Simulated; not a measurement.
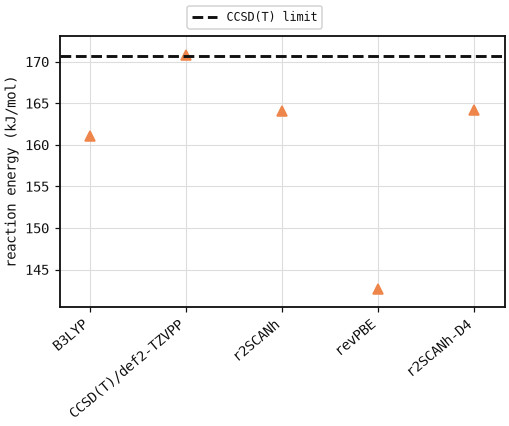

Electronic reaction energy of C₂H₉BSSi (CB[SiH2]SC) + CH₅AlS (C[S][AlH2]) → CH₈AlBSi (CB[SiH2][AlH2]) + C₂H₆S₂ (CSSC) (SMILES in brackets) at several levels (functionals in def2-TZVPP unless a basis is named), isolated molecules at PBE0-D4 triple-zeta geometries, minima by their frequencies, no zero-point or thermal terms. The line is frozen-core CCSD(T) at the basis limit (MP2 extrapolated from triple and quadruple zeta, plus CCSD(T) less MP2 in a smaller set). No dispersion term is added to B3LYP, r2SCANh and revPBE. The distance of CCSD(T)/def2-TZVPP to the limit includes basis error.

**What do zero-point energy and temperature add?**

Zero-point change −3.7 kJ/mol; at 298.15 K and 1 bar the CCSD(T) limit plus thermal terms gives an enthalpy of reaction of 167.7 and a free energy of 167.7 kJ/mol (harmonic PBE0-D4 modes, ideal gas).

**Give the values.**

```tsv
level	kJ/mol	less CCSD(T) limit
B3LYP	161.1	−9.6
CCSD(T)/def2-TZVPP	170.8	0.1
r2SCANh	164.1	−6.6
revPBE	142.7	−27.9
r2SCANh-D4	164.2	−6.5
CCSD(T) limit	170.7	0.0
```

Note: one conformer of each flexible molecule.
